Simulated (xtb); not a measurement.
Frequency calculation of C3H7Ga (part 1 of 2)

System: C3H7Ga.
Method: GFN1-xTB (xtb 6.7.1 later snapshot).

The geometry was optimised with GFN1-xTB.

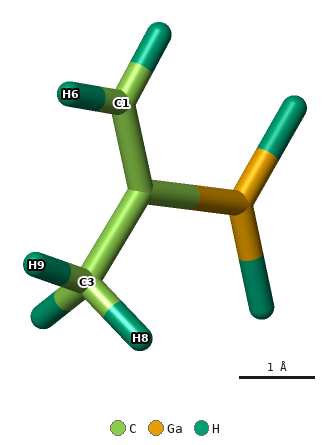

**Figure 1.** The input geometry (stick view, seen at a tilt; atoms are numbered from 1 in the order of the input). Sticks mark near contacts.

Input file (mol.coord)
```
$coord
     -1.966524594331      2.128096177986      0.275125226484  c
     -0.256398040589      0.280718815813      0.057731133107  c
      1.120097365849     -0.579030981847      2.419038412133  c
      0.506125347959     -1.343179534862     -3.300973594496  ga
     -3.021275230790      2.833871091011     -1.344086603401  h
     -2.418981720350      3.043933047025      2.058988893609  h
      0.782384410118     -2.593252263563      2.751346751149  h
      3.161474011976     -0.331344578692      2.188510722190  h
      0.519599095227      0.469370174835      4.094205032569  h
      2.530494458964     -3.475697671979     -3.510922166942  h
     -0.956995104033     -0.433503172989     -5.688982703663  h
$end
```

File input.inp
```
$chrg 0
$spin 0
$hess
   step=0.02
$end
```

Launch command:
```bash
xtb mol.coord --input input.inp --gfn 1 --hess > run.log
```

Log
```
* xtb version 6.7.1
   ID    Z sym.   atoms
    1    6 c      1-3
    2   31 ga     4
    3    1 h      5-11

           -------------------------------------------------
          |                Calculation Setup                |
           -------------------------------------------------

          program call               : xtb mol.coord --input input.inp --gfn 1 --hess
          coordinate file            : mol.coord
          omp threads                :                     1

           -------------------------------------------------
          |                 G F N 1 - x T B                 |
           -------------------------------------------------

      * Hamiltonian:
        H0-scaling (s, p, d)           1.850000    2.250000    2.000000
        zeta-weighting                 0.000000
      * Dispersion:
        s8                             2.400000
        a1                             0.630000
        a2                             5.000000
        s9                             0.000000
      * Repulsion:
        kExp                           1.500000
        rExp                           1.000000
      * Coulomb:
        alpha                          2.000000
        third order                    atomic
        anisotropic                    false
      * Halogen bond correction:
        rad-scale                      1.300000
        damping                        0.440000

          ...................................................
          :                      SETUP                      :
          :.................................................:
          :  # basis functions                  36          :
          :  # atomic orbitals                  35          :
          :  # shells                           23          :
          :  # electrons                        22          :
          :  # halogen bonds                     0          :
          :  max. iterations                   250          :
          :  Hamiltonian                  GFN1-xTB          :
          :  restarted?                      false          :
          :  GBSA solvation                  false          :
          :  PC potential                    false          :
          :  electronic temp.          300.0000000     K    :
          :  accuracy                    1.0000000          :
          :  -> integral cutoff          0.2500000E+02      :
          :  -> integral neglect         0.1000000E-07      :
          :  -> SCF convergence          0.1000000E-05 Eh   :
          :  -> wf. convergence          0.2000000E-04 e    :
          :  Broyden damping             0.4000000          :
          :  net charge                          0          :
          :  unpaired electrons                  0          :
          ...................................................

 iter      E             dE          RMSdq      gap      omega  full diag
   1    -11.5088022 -0.115088E+02  0.747E+00    4.60       0.0  T
   2    -11.5427591 -0.339569E-01  0.457E+00    4.62       1.0  T
   3    -11.5413378  0.142133E-02  0.953E-01    4.44       1.0  T
   4    -11.5447723 -0.343447E-02  0.199E-01    4.52       1.0  T
   5    -11.5449005 -0.128211E-03  0.310E-02    4.53       1.0  T
   6    -11.5449029 -0.240418E-05  0.558E-03    4.53       5.4  T
   7    -11.5449030 -0.111430E-06  0.939E-04    4.53      32.1  T
   8    -11.5449030 -0.306149E-08  0.269E-04    4.53     111.9  T
   9    -11.5449030 -0.110811E-09  0.939E-05    4.53     321.2  T
  10    -11.5449030 -0.373603E-10  0.331E-05    4.53     910.4  T

   *** convergence criteria satisfied after 10 iterations ***

         #    Occupation            Energy/Eh            Energy/eV
      -------------------------------------------------------------
         1        2.0000           -0.6392045             -17.3936
       ...           ...                  ...                  ...
         5        2.0000           -0.5288667             -14.3912
         6        2.0000           -0.5244981             -14.2723
         7        2.0000           -0.5171126             -14.0714
         8        2.0000           -0.4782566             -13.0140
         9        2.0000           -0.4495838             -12.2338
        10        2.0000           -0.4283625             -11.6563
        11        2.0000           -0.4160975             -11.3226 (HOMO)
        12                         -0.2494840              -6.7888 (LUMO)
        13                         -0.1695633              -4.6141
        14                         -0.1586897              -4.3182
        15                         -0.1381529              -3.7593
        16                         -0.1174453              -3.1958
       ...                                ...                  ...
        35                          0.9002336              24.4966
      -------------------------------------------------------------
                  HL-Gap            0.1666135 Eh            4.5338 eV
             Fermi-level           -0.3327907 Eh           -9.0557 eV

 SCC (total)                   0 d,  0 h,  0 min,  0.007 sec
 SCC setup                      ...        0 min,  0.000 sec (  1.006%)
 Dispersion                     ...        0 min,  0.000 sec (  0.400%)
 classical contributions        ...        0 min,  0.000 sec (  0.114%)
 integral evaluation            ...        0 min,  0.002 sec ( 22.676%)
 iterations                     ...        0 min,  0.002 sec ( 33.624%)
 molecular gradient             ...        0 min,  0.003 sec ( 40.286%)
 printout                       ...        0 min,  0.000 sec (  1.739%)

         :::::::::::::::::::::::::::::::::::::::::::::::::::::
         ::                     SUMMARY                     ::
         :::::::::::::::::::::::::::::::::::::::::::::::::::::
         :: total energy             -11.389259995031 Eh    ::
         :: gradient norm              0.000026920399 Eh/a0 ::
         :: HOMO-LUMO gap              4.533784495027 eV    ::
         ::.................................................::
         :: SCC energy               -11.544903012402 Eh    ::
         :: -> electrostatic           0.004914330671 Eh    ::
         :: repulsion energy           0.158877220059 Eh    ::
         :: dispersion energy         -0.003234202688 Eh    ::
         :: halogen bond corr.         0.000000000000 Eh    ::
         :: add. restraining           0.000000000000 Eh    ::
         :: total charge              -0.000000000000 e     ::
         :::::::::::::::::::::::::::::::::::::::::::::::::::::

           -------------------------------------------------
          |                Numerical Hessian                |
           -------------------------------------------------
step length          :   0.02000
SCC accuracy         :   0.30000
Hessian scale factor :   1.00000
frozen atoms in %    :   0.00000    0
RMS gradient         :   0.00003
estimated CPU  time      0.01 min

writing file <hessian>, containing the non-mass-weighted Hessian matrix in atomic units (Eₕ/Bohr²).

 projected vibrational frequencies (cm⁻¹)
eigval :       -0.00    -0.00    -0.00     0.00     0.00     0.00
eigval :       79.21   111.84   182.17   263.14   301.94   453.46
eigval :      492.71   533.27   675.04   741.24   874.94   941.21
eigval :      997.08  1020.73  1185.30  1374.88  1392.99  1455.54
eigval :     1461.26  1641.59  1885.73  1895.23  2976.38  3001.65
eigval :     3022.14  3026.25  3056.65
           -------------------------------------------------
          |                Property Printout                |
           -------------------------------------------------

    * Orbital Energies and Occupations

         #    Occupation            Energy/Eh            Energy/eV
      -------------------------------------------------------------
         1        2.0000           -0.6392046             -17.3936
         2        2.0000           -0.6198801             -16.8678
         3        2.0000           -0.5736713             -15.6104
         4        2.0000           -0.5536131             -15.0646
         5        2.0000           -0.5288667             -14.3912
         6        2.0000           -0.5244981             -14.2723
         7        2.0000           -0.5171127             -14.0714
         8        2.0000           -0.4782566             -13.0140
         9        2.0000           -0.4495838             -12.2338
        10        2.0000           -0.4283626             -11.6563
        11        2.0000           -0.4160977             -11.3226 (HOMO)
        12                         -0.2494841              -6.7888 (LUMO)
        13                         -0.1695632              -4.6141
        14                         -0.1586896              -4.3182
        15                         -0.1381528              -3.7593
        16                         -0.1174452              -3.1958
        17                         -0.1160409              -3.1576
        18                         -0.1036254              -2.8198
        19                         -0.0704126              -1.9160
        20                         -0.0550383              -1.4977
        21                         -0.0446880              -1.2160
        22                         -0.0427044              -1.1620
       ...                                ...                  ...
        35                          0.9002337              24.4966
      -------------------------------------------------------------
                  HL-Gap            0.1666136 Eh            4.5338 eV
             Fermi-level           -0.3327909 Eh           -9.0557 eV

  Mulliken/CM5 charges         n(s)   n(p)   n(d)
     1     -0.06516 -0.16246   1.053  3.013  0.000
     2     -0.10624 -0.11820   1.138  2.968  0.000
     3     -0.07063 -0.21317   1.012  3.059  0.000
     4      0.34288  0.22152   1.306  1.205  0.146
     5      0.02611  0.07918   0.974  0.000  0.000
     6      0.02381  0.07648   0.976  0.000  0.000
     7      0.03337  0.08506   0.967  0.000  0.000
     8      0.03339  0.08508   0.967  0.000  0.000
     9      0.02878  0.08081   0.971  0.000  0.000
    10     -0.12461 -0.06875   1.125  0.000  0.000
    11     -0.12169 -0.06555   1.122  0.000  0.000

Wiberg/Mayer (AO) data.
largest (>0.10) Wiberg bond orders for each atom

 ---------------------------------------------------------------------------
     #   Z sym  total        # sym  WBO       # sym  WBO       # sym  WBO
```

Timing: the xtb run behind this (11 atoms in its input) took 0.43 s (wall time) on one thread of Arm Neoverse V1. The host was shared with other jobs.
